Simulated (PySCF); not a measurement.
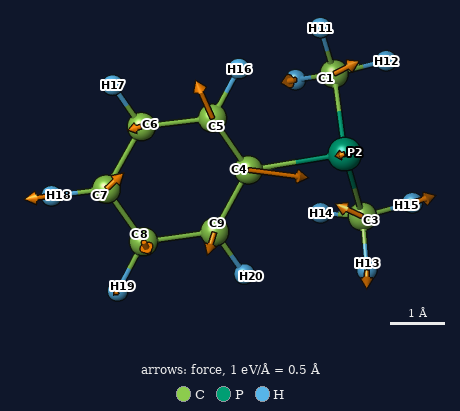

Starting geometry of C8H11P with the computed forces as orange arrows. The picture is a ball-and-stick view, seen at a tilt.

The start comes from GFN2-xTB. Its atoms were then displaced at random by about 0.01 Å.

These are results of PBE0-D3(BJ)/def2-SVP geometry optimisation, gas phase in PySCF, not measurements. 

What follows when this structure is relaxed?

It isn't relaxed: the largest force vector, on a C atom, is 2.48 eV/Å. The final displacements have little in common with the starting forces (cosine between the two patterns 0.05). The largest move after the best rigid fit is that of an H atom, 0.38 Å. By element the largest moves are H 0.38 Å, C 0.20 Å, P 0.13 Å. Some distances before and after: C–C 1.364 → 1.404 Å, C–P 1.870 → 1.841 Å, C–H 1.063 → 1.093 Å, C–H 1.078 → 1.100 Å. Among the angles between lasting bonds that change: C–P–C 96.7° → 99.4°, P–C–H 110.7° → 113.4°, H–C–H 105.2° → 107.8°. The energy falls by 0.163 eV in 11 geometry steps.

Cost: the PBE0-D3(BJ)/def2-SVP geometry optimisation behind this (20 atoms in its input) took 3.6 min of wall time on one thread of Arm Neoverse V1, with a peak memory of 0.86 GiB. The host was shared with other jobs, which can slow a run.
